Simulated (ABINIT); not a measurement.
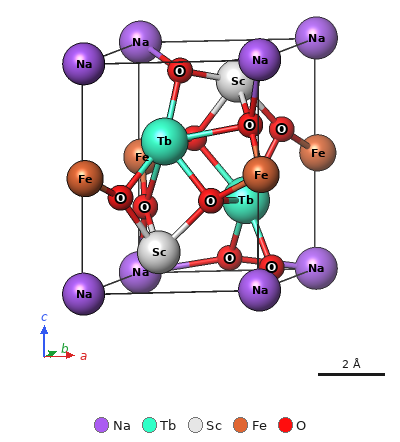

Fig. 1: The input geometry (ball-and-stick view of the cell of the calculation, seen slightly off an axis). An atom can appear more than once, as a periodic image.

# Geometry relaxation, with input and output: NaTb₂Sc₂FeO₉ (part 1 of 3)

NaTb₂Sc₂FeO₉ (15 atoms in the cell), computed with Kohn-Sham DFT of a periodic cell, PBE, unnamed-code PAW PBE generated set soft_1, frozen core (ABINIT 10.8.3).

The structure was built on a prototype by a generator; it need not be a known phase. The run did not end well.

The input
```
# Pseudopotentials
pp_dirpath "./"
pseudos "Na.GGA_PBE-dft_soft_1.xml, Tb.GGA_PBE-dft_soft_1.xml, Sc.GGA_PBE-dft_soft_1.xml, Fe.GGA_PBE-dft_soft_1.xml, O.GGA_PBE-dft_soft_1.xml"

# Structure
acell 5.4260100305 5.4327495227 7.0380102733 Angstrom
rprim
     0.9999999944     0.0000810909    -0.0000681901
     0.4849091586     0.8745645239    -0.0000368138
     0.0005086665     0.0016311428     0.9999985403
ntypat 5
znucl 11 65 21 26 8
natom 15
typat 1 2 2 3 3 4 5 5 5 5 5 5 5 5 5
xcart
     2.6686235454     4.6801585018     0.0223899514
     5.6545934888     3.2089854664     2.3482517406
     2.9016000580     1.9001948576     4.3715182596
     5.3704973267     3.0959307311     6.0161958304
     2.6675322364     1.6240019762     1.0255996848
     0.1110443539     0.0929013938     3.5299010769
     6.8409518918     3.6804053693     4.4266310695
     1.3967597486     1.1333237852     2.7862442146
     2.6032255560     3.5145224930     2.1768720560
     4.1663007064     3.7914732603     4.2027230479
     4.1905137162     1.1604603904     2.6229127462
     5.3847781706     4.4883830379     0.4271017163
     6.2315465403     2.0430731521     0.4273359748
     3.4803082101     2.4663104435     6.4551467384
     5.4121302265     1.2078952518     4.9040562763 Angstrom
chkprim 0
chksymtnons 0
tolsym 1.0e-6

# Plane-wave basis
ecut 16.0
pawecutdg 32.0
pawxcdev 0
pawovlp -1

# k points
kptopt 1
ngkpt 3 3 2
nshiftk 1
shiftk 0.0 0.0 0.0

# Exchange and correlation
ixc 11

# Bands and occupations
nband 91
occopt 3
tsmear 0.00183747

# Spin
nsppol 2
spinat
     0.0000000000     0.0000000000     0.0000000000
     0.0000000000     0.0000000000     6.0000000000
     0.0000000000     0.0000000000     6.0000000000
     0.0000000000     0.0000000000     0.0000000000
     0.0000000000     0.0000000000     0.0000000000
     0.0000000000     0.0000000000     3.0000000000
     0.0000000000     0.0000000000     0.0000000000
     0.0000000000     0.0000000000     0.0000000000
     0.0000000000     0.0000000000     0.0000000000
     0.0000000000     0.0000000000     0.0000000000
     0.0000000000     0.0000000000     0.0000000000
     0.0000000000     0.0000000000     0.0000000000
     0.0000000000     0.0000000000     0.0000000000
     0.0000000000     0.0000000000     0.0000000000
     0.0000000000     0.0000000000     0.0000000000

# SCF cycle
nstep 100
tolvrs 1.0e-9

# Output
iomode 3
prtwf 0
prtden 0
prteig 0
prtebands 0
prtvol 2

# Relaxation
ionmov 22
ntime 60
tolmxf 0.0001
optcell 2
dilatmx 1.08
ecutsm 0.5
```

Hardware: 4 threads of Intel Xeon @ 2.90GHz (Ice Lake), 128 GiB of memory available, shared host.

Run as:
```bash
mpirun --bind-to none -np 4 abinit run.abi > log 2>&1
```

What the program printed
```
.Version 10.8.3 of ABINIT
 Symmetries : space group P1 (#  1); Bravais aP (primitive triclinic)
================================================================================
 Values of the parameters that define the memory need of the present run
     intxc =       0    ionmov =      22      iscf =      17    lmnmax =      40
     lnmax =      10     mgfft =      54  mpssoang =       4    mqgrid =    3658
     natom =      15  nloc_mem =       2    nspden =       2   nspinor =       1
    nsppol =       2      nsym =       1    n1xccc =       1    ntypat =       5
    occopt =       3   xclevel =       2
       mpw =        4732          nfft =       86400          nkpt =          10
Pmy_natom=         4
 PAW method is used; the additional fine FFT grid is defined by:
   mgfftf=        75    nfftf =    270000
================================================================================
================================================================================

--------------------------------------------------------------------------------
------------- Echo of variables that govern the present computation ------------
--------------------------------------------------------------------------------
 -outvars: echo values of preprocessed input variables --------
            acell      1.0253672914E+01  1.0266408709E+01  1.3299911888E+01 Bohr
              amu      2.29897680E+01  1.58925340E+02  4.49559100E+01
                       5.58470000E+01  1.59994000E+01
          chkprim           0
      chksymtnons           0
          dilatmx      1.08000000E+00
             ecut      1.60000000E+01 Hartree
           ecutsm      5.00000000E-01 Hartree
           ionmov          22
              ixc          11
         kptrlatt        3    0    0      0    3    0      0    0    2
          kptrlen      2.65998238E+01
            natom          15
            nband          91
            ngfft          40      40      54
          ngfftdg          60      60      75
             nkpt          10
           nspden           2
           nsppol           2
            nstep         100
             nsym           1
            ntime          60
           ntypat           5
           occopt           3
          optcell           2
        pawecutdg      3.20000000E+01 Hartree
          pawovlp     -1.0000000000E+00
         pawxcdev           0
           prtden           0
        prtebands           0
           prteig           0
           prtvol           2
            prtwf           0
            rprim      9.9999999440E-01  8.1090900000E-05 -6.8190100000E-05
                       4.8490915860E-01  8.7456452390E-01 -3.6813800000E-05
                       5.0866650000E-04  1.6311428000E-03  9.9999854030E-01
          spgroup           1
           spinat      0.0000000000E+00  0.0000000000E+00  0.0000000000E+00
                       0.0000000000E+00  0.0000000000E+00  6.0000000000E+00
                       0.0000000000E+00  0.0000000000E+00  6.0000000000E+00
                       0.0000000000E+00  0.0000000000E+00  0.0000000000E+00
                       0.0000000000E+00  0.0000000000E+00  0.0000000000E+00
                       0.0000000000E+00  0.0000000000E+00  3.0000000000E+00
                       0.0000000000E+00  0.0000000000E+00  0.0000000000E+00
                       0.0000000000E+00  0.0000000000E+00  0.0000000000E+00
                       0.0000000000E+00  0.0000000000E+00  0.0000000000E+00
                       0.0000000000E+00  0.0000000000E+00  0.0000000000E+00
                       0.0000000000E+00  0.0000000000E+00  0.0000000000E+00
                       0.0000000000E+00  0.0000000000E+00  0.0000000000E+00
                       0.0000000000E+00  0.0000000000E+00  0.0000000000E+00
                       0.0000000000E+00  0.0000000000E+00  0.0000000000E+00
                       0.0000000000E+00  0.0000000000E+00  0.0000000000E+00
           tolmxf      1.00000000E-04
           tolsym      1.00000000E-06
           tolvrs      1.00000000E-09
           tsmear      1.83747000E-03 Hartree
            typat      1  2  2  3  3  4  5  5  5  5  5  5  5  5  5
           useylm           1
           xangst      2.6686235454E+00  4.6801585018E+00  2.2389951400E-02
                       5.6545934888E+00  3.2089854664E+00  2.3482517406E+00
                       2.9016000580E+00  1.9001948576E+00  4.3715182596E+00
                       5.3704973267E+00  3.0959307311E+00  6.0161958304E+00
                       2.6675322364E+00  1.6240019762E+00  1.0255996848E+00
                       1.1104435390E-01  9.2901393800E-02  3.5299010769E+00
                       6.8409518918E+00  3.6804053693E+00  4.4266310695E+00
                       1.3967597486E+00  1.1333237852E+00  2.7862442146E+00
                       2.6032255560E+00  3.5145224930E+00  2.1768720560E+00
                       4.1663007064E+00  3.7914732603E+00  4.2027230479E+00
                       4.1905137162E+00  1.1604603904E+00  2.6229127462E+00
                       5.3847781706E+00  4.4883830379E+00  4.2710171630E-01
                       6.2315465403E+00  2.0430731521E+00  4.2733597480E-01
                       3.4803082101E+00  2.4663104435E+00  6.4551467384E+00
                       5.4121302265E+00  1.2078952518E+00  4.9040562763E+00
            xcart      5.0429676340E+00  8.8442177942E+00  4.2310876118E-02
                       1.0685633047E+01  6.0641036735E+00  4.4375526644E+00
                       5.4832294365E+00  3.5908478667E+00  8.2609722650E+00
                       1.0148769107E+01  5.8504611866E+00  1.1368962439E+01
                       5.0409053588E+00  3.0689189630E+00  1.9381025191E+00
                       2.0984341670E-01  1.7555819100E-01  6.6705462869E+00
                       1.2927525516E+01  6.9549581803E+00  8.3651203818E+00
                       2.6394933885E+00  2.1416715660E+00  5.2652384855E+00
                       4.9193833448E+00  6.6414849751E+00  4.1136919970E+00
                       7.8731672933E+00  7.1648460757E+00  7.9419955436E+00
                       7.9189232505E+00  2.1929523178E+00  4.9565867425E+00
                       1.0175755991E+01  8.4818146898E+00  8.0710527171E-01
                       1.1775916302E+01  3.8608487127E+00  8.0754795612E-01
                       6.5768293508E+00  4.6606512797E+00  1.2198459438E+01
                       1.0227443886E+01  2.2825912147E+00  9.2673232682E+00
             xred      1.3579999990E-02  9.8502000004E-01  3.2100000220E-03
                       7.1441999997E-01  6.7452000004E-01  3.3371000004E-01
                       3.4091999997E-01  3.9840000004E-01  6.2116000002E-01
                       6.7387999995E-01  6.4947000006E-01  8.5487000004E-01
                       3.2575999999E-01  3.4142000002E-01  1.4575000002E-01
                       1.1229999984E-02  1.8340000024E-02  5.0155000001E-01
                       8.8504999996E-01  7.7301000006E-01  6.2903000005E-01
                       1.4181999998E-01  2.3756000003E-01  3.9590000001E-01
                       1.2079999998E-01  7.3894000005E-01  3.0933000002E-01
                       3.8072999997E-01  7.9651000006E-01  5.9719000003E-01
                       6.5393999997E-01  2.4328000002E-01  3.7272000003E-01
                       5.3380999998E-01  9.4447000004E-01  6.0740000034E-02
                       9.3975999998E-01  4.2977000001E-01  6.0780000032E-02
                       3.8987999996E-01  5.1683000006E-01  9.1722000003E-01
                       8.7440999996E-01  2.5246000004E-01  6.9685000003E-01
            znucl       11.00000   65.00000   21.00000   26.00000    8.00000

================================================================================

 chkinp: Checking input parameters for consistency.

================================================================================
== DATASET  1 ==================================================================

--- !DatasetInfo
iteration_state: {dtset: 1, }
dimensions: {natom: 15, nkpt: 10, mband: 91, nsppol: 2, nspinor: 1, nspden: 2, mpw: 4732, }
cutoff_energies: {ecut:  16.0, pawecutdg:  32.0, }
electrons: {nelect:   1.39000000E+02, charge:   0.00000000E+00, occopt:   3.00000000E+00, tsmear:   1.83747000E-03, }
meta: {optdriver: 0, ionmov: 22, optcell: 2, iscf: 17, paral_kgb: 0, }
...

 Exchange-correlation functional for the present dataset will be:
  GGA: Perdew-Burke-Ernzerhof functional - ixc=11
  J.P.Perdew, K.Burke, M.Ernzerhof, PRL 77, 3865 (1996)

 Real(R)+Recip(G) space primitive vectors, cartesian coordinates (Bohr,Bohr^-1):
 R(1)= 10.2536729  0.0008315 -0.0006992  G(1)=  0.0975304 -0.0540765  0.0000386
 R(2)=  4.9782756  8.9786368 -0.0003779  G(2)= -0.0000090  0.1113805 -0.0001817
 R(3)=  0.0067652  0.0216941 13.2998925  G(3)=  0.0000051  0.0000003  0.0751886
 Unit cell volume ucvol=  1.2243864E+03 bohr^3
 Angles (23,13,12)=  8.99062421E+01  8.99747550E+01  6.09888328E+01 degrees

 Coarse grid specifications (used for wave-functions):

 getcut: wavevector=  0.0000  0.0000  0.0000  ngfft=  40  40  54
         ecut(hartree)=     18.662   => boxcut(ratio)=   2.00384

 Fine grid specifications (used for densities):

 getcut: wavevector=  0.0000  0.0000  0.0000  ngfft=  60  60  75
         ecut(hartree)=     37.325   => boxcut(ratio)=   2.02311

--- Pseudopotential description ------------------------------------------------
- pspini: atom type   1  psp file is ./Na.GGA_PBE-dft_soft_1.xml
 Pseudopotential format is: paw10
 basis_size (lnmax)=  6 (lmn_size= 14), orbitals=   0   0   0   1   1   2
 Spheres core radius: rc_sph= 2.63805767
 Shapefunction is NUMERIC type: directly read from atomic data file
 Radius for shape functions =  2.63805767
 Compensation charge density is not taken into account in XC energy/potential

- pspini: atom type   2  psp file is ./Tb.GGA_PBE-dft_soft_1.xml
 Pseudopotential format is: paw10
 basis_size (lnmax)= 10 (lmn_size= 40), orbitals=   0   0   0   1   1   2   2   3   3   3
 Spheres core radius: rc_sph= 2.63805767
 Shapefunction is NUMERIC type: directly read from atomic data file
 Radius for shape functions =  2.63805767
 Compensation charge density is not taken into account in XC energy/potential

- pspini: atom type   3  psp file is ./Sc.GGA_PBE-dft_soft_1.xml
 Pseudopotential format is: paw10
 basis_size (lnmax)=  9 (lmn_size= 31), orbitals=   0   0   0   1   1   2   2   2   3
 Spheres core radius: rc_sph= 2.63805767
 Shapefunction is NUMERIC type: directly read from atomic data file
 Radius for shape functions =  2.63805767
 Compensation charge density is not taken into account in XC energy/potential

- pspini: atom type   4  psp file is ./Fe.GGA_PBE-dft_soft_1.xml
 Pseudopotential format is: paw10
 basis_size (lnmax)=  9 (lmn_size= 31), orbitals=   0   0   0   1   1   2   2   2   3
 Spheres core radius: rc_sph= 2.63805767
 Shapefunction is NUMERIC type: directly read from atomic data file
 Radius for shape functions =  2.63805767
 Compensation charge density is not taken into account in XC energy/potential

- pspini: atom type   5  psp file is ./O.GGA_PBE-dft_soft_1.xml
 Pseudopotential format is: paw10
 basis_size (lnmax)=  5 (lmn_size= 13), orbitals=   0   0   1   1   2
 Spheres core radius: rc_sph= 1.79523982
 Shapefunction is NUMERIC type: directly read from atomic data file
 Radius for shape functions =  1.79523982
 Compensation charge density is not taken into account in XC energy/potential

   3.12971148E+04                                ecore*ucvol(ha*bohr**3)
--------------------------------------------------------------------------------

================================================================================

=== [ionmov=22] Limited-memory Broyden-Fletcher-Goldfarb-Shanno method
================================================================================

--- Iteration: ( 1/60) Internal Cycle: (1/1)
--------------------------------------------------------------------------------

---SELF-CONSISTENT-FIELD CONVERGENCE--------------------------------------------
```

The PBE cell relaxation behind this (15 atoms in its input) was stopped at its time limit after 1.8 h of wall time on 4 MPI ranks of Intel Xeon Platinum 8375C (Ice Lake). The machine was shared with other jobs, which can slow a run.
